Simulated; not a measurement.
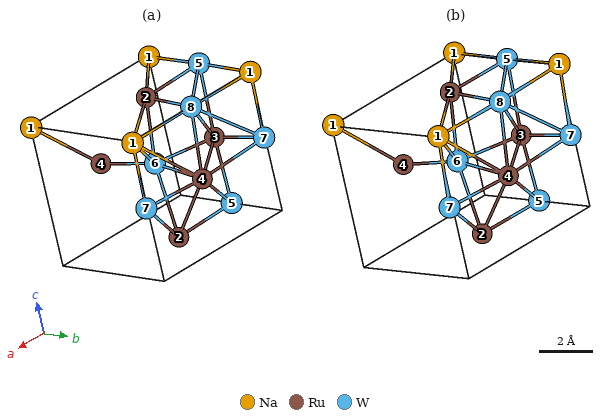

The structure of a crystal of NaRu₃W₄ (a generated structure, set up in P1) (coarse preliminary run) before (left) and after (right) a relaxation, at one scale.

The picture is a ball-and-stick view of the cell of the calculation, reduced to other axes, seen from a free direction. Lengths and directions refer to the drawn axes.

Method: DFT PBE, scalar-relativistic, plane waves, PAW. Set-up: plane-wave cutoff 420 eV; k-point mesh 6 × 6 × 6; occupations gaussian; smearing width 0.2 eV; no spin polarisation; cell and atoms relaxed; force threshold 0.025 eV/Å; at most 60 steps.

What changed between the two?

The run was cut off at its time limit before the relaxation converged, so the last structure is only a point on the way. The atom that moves furthest relative to the cell is W5 (0.17 Å roughly along [−2 −2 −1]). By element the largest moves are W 0.17 Å, Na 0.09 Å, Ru 0.09 Å. Cell: a 5.392 → 5.477 Å (+1.6 %), b 5.395 → 5.459 Å (+1.2 %), c 5.446 → 5.497 Å (+0.9 %), α 108.6° → 105.6°, β 108.4° → 108.3°, γ 110.7° → 114.6°. Volume +2.3 %. Among the contacts that change: W5–W8 3.266 → 2.923 Å, W6–W8 3.064 → 3.340 Å, W6–W7 2.941 → 2.715 Å, Ru3–Ru4 3.149 → 2.951 Å. The space group stays P1 (No. 1). Over 1 geometry step the energy falls by 143 meV per atom. Largest force component: 2.1 eV/Å at the start, 0.85 eV/Å at the end. Pressure: 8.17 GPa at the start and −2.02 GPa at the end. The run took 9.8 min on 1 thread of Arm Neoverse N1, with other jobs on the host, peak memory 0.89 GiB.
